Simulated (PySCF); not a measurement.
Run report: C$_{7}$H$_{8}$ClN, NMR shielding calculation

System: C$_{7}$H$_{8}$ClN (4-chloro-n-methylaniline), SMILES CNc1ccc(Cl)cc1.
Method: GIAO PBE0/pcSseg-1 NMR shielding, non-relativistic, gas phase (PySCF 2.14.0).

Some settings of this run were made unusual or wrong on purpose. The geometry comes from this level: GFN2-xTB. Figures and captions count atoms from 1; the log counts them from 0 in places.

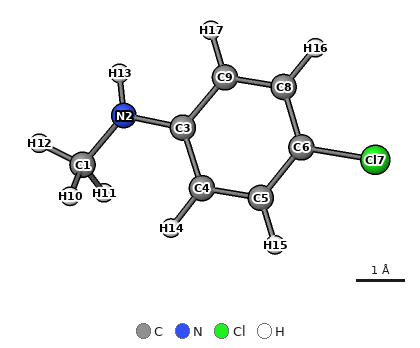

**Figure 1.** The input geometry (ball-and-stick view, seen at a tilt; atoms are numbered from 1 in the order of the input).

**Input**
```
{"job": {"kind": "nmr", "xc": "PBE0", "basis": "pcSseg-1", "pop": true, "grid": 0, "scf": {"max_cycle": 72}}, "charge": 0, "multiplicity": 1}
C      2.666733     0.076781    -0.084984
N      1.553158    -0.805689     0.156358
C      0.260690    -0.354635     0.269793
C     -0.050447     0.992236     0.476493
C     -1.360932     1.396500     0.644134
C     -2.382420     0.463670     0.609407
Cl    -4.026396     0.974529     0.813962
C     -2.099199    -0.877765     0.405467
C     -0.791417    -1.277853     0.234757
H      2.777907     0.767821     0.751734
H      2.553045     0.659108    -1.007785
H      3.574706    -0.517492    -0.157475
H      1.644103    -1.733978    -0.225976
H      0.731106     1.733813     0.505156
H     -1.588401     2.439574     0.799536
H     -2.898725    -1.601382     0.376763
H     -0.570510    -2.323209     0.072211
```

The first line tells a small driver script what to run in PySCF; the rest is the geometry in Å.

Hardware: 1 CPU thread, shared host.

Launch command:
```bash
OMP_NUM_THREADS=1 python <driver script> task.json out
```

**Output**
```
final grid: 15248 points
cycle   1  E = -785.8214670791  dE =  1.581e+00  |g| = 3.836e-01  |ddm| = 4.144e+00
cycle   2  E = -785.8254845337  dE = -4.017e-03  |g| = 3.864e-01  |ddm| = 8.460e-01
cycle   3  E = -785.8601448693  dE = -3.466e-02  |g| = 6.605e-02  |ddm| = 3.760e-01
cycle   4  E = -785.8609323706  dE = -7.875e-04  |g| = 3.976e-02  |ddm| = 1.248e-01
cycle   5  E = -785.8613239114  dE = -3.915e-04  |g| = 1.198e-02  |ddm| = 5.316e-02
cycle   6  E = -785.8613580979  dE = -3.419e-05  |g| = 2.360e-03  |ddm| = 1.433e-02
cycle   7  E = -785.8613591869  dE = -1.089e-06  |g| = 1.123e-03  |ddm| = 3.419e-03
cycle   8  E = -785.8613594788  dE = -2.919e-07  |g| = 1.503e-04  |ddm| = 1.191e-03
cycle   9  E = -785.8613594822  dE = -3.322e-09  |g| = 9.442e-05  |ddm| = 2.664e-04
cycle  10  E = -785.8613594845  dE = -2.382e-09  |g| = 2.134e-05  |ddm| = 1.151e-04
cycle  11  E = -785.8613594846  dE = -1.000e-10  |g| = 7.709e-06  |ddm| = 2.428e-05
converged SCF energy = -785.8613594846

GIAO shielding tensors (ppm)
atom      isotropic    diamagn.    paramagn.     s11        s22        s33       span
  0 C      155.356     244.509     -89.153    131.472    150.942    183.654     52.182
  1 N      191.815     325.230    -133.414    153.217    171.558    250.671     97.454
  2 C       35.239     254.474    -219.235    -45.869      0.403    151.184    197.053
  3 C       74.779     255.003    -180.224    -13.550     60.730    177.157    190.706
  4 C       51.147     249.120    -197.973    -48.701     44.365    157.775    206.476
  5 C       55.226     255.776    -200.550    -36.317     77.855    124.141    160.458
  6 Cl     739.143    1144.214    -405.071    582.718    598.575   1036.136    453.418
  7 C       51.679     249.329    -197.650    -47.319     45.512    156.845    204.164
  8 C       67.724     254.930    -187.207    -18.575     64.331    157.415    175.989
  9 H       28.667      28.901      -0.234     24.740     26.406     34.854     10.115
 10 H       28.963      29.341      -0.378     24.910     26.438     35.540     10.630
 11 H       28.704      27.124       1.579     23.873     27.083     35.155     11.282
 12 H       28.519      35.298      -6.779     18.660     30.206     36.691     18.031
 13 H       25.171      33.168      -7.998     20.574     24.927     30.011      9.436
 14 H       24.239      30.043      -5.804     20.077     23.818     28.821      8.744
 15 H       24.335      29.963      -5.628     20.171     24.142     28.692      8.521
 16 H       25.086      32.517      -7.431     20.926     25.220     29.112      8.187
```

**Outcome**

```json
{"quantity": "outcome", "value": "converged"}
{"quantity": "total energy", "value": "−785.861359 hartree"}
{"quantity": "HOMO", "value": "−5.76 eV"}
{"quantity": "LUMO", "value": "−0.30 eV"}
{"quantity": "dipole moment", "value": "4.00 D"}
{"quantity": "isotropic shielding, C", "value": "35.2 to 155.4 ppm"}
{"quantity": "isotropic shielding, N", "value": "191.8 ppm"}
{"quantity": "isotropic shielding, Cl", "value": "739.1 ppm"}
{"quantity": "isotropic shielding, H", "value": "24.2 to 29.0 ppm"}
{"quantity": "wall time", "value": "22 s"}
{"quantity": "peak memory", "value": "0.86 GiB"}
```

**Diagnosis**

Some settings of this run were drawn to be unusual or wrong; see grid = 0. It converged; results that depend on the unusual settings are not reference values.

Hardware used: one thread of Arm Neoverse V1. The machine was shared with other jobs.
